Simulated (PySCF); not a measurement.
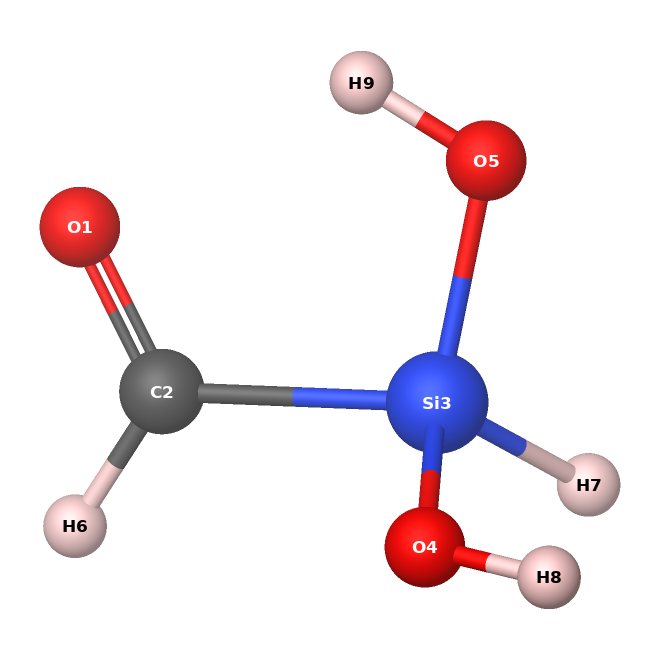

The computed structure is the end point of a PBE0-D3(BJ)/def2-SVP optimisation. No frequency run is at hand to confirm it as a minimum. Method: delta-SCF UKS SCAN, pcX-2 on the ionised atom, pcseg-1 elsewhere, spin-free X2C (PySCF 2.14.0).

Give the core-electron binding energies (to vacuum; p and d levels without spin–orbit splitting) of O1 1s, C2 1s, Si3 1s, Si3 2p, O4 1s.

```tsv
atom	level	binding energy (eV)
O1	1s	538.9
C2	1s	293.6
Si3	1s	1848.1
Si3	2p	108.3
O4	1s	539.1
```

Run time: the PySCF run behind this (9 atoms in its input) needed 23 s of wall time on one thread of Arm Neoverse V1, with a peak memory of 0.46 GiB. The host was shared with other jobs, which can slow a run.
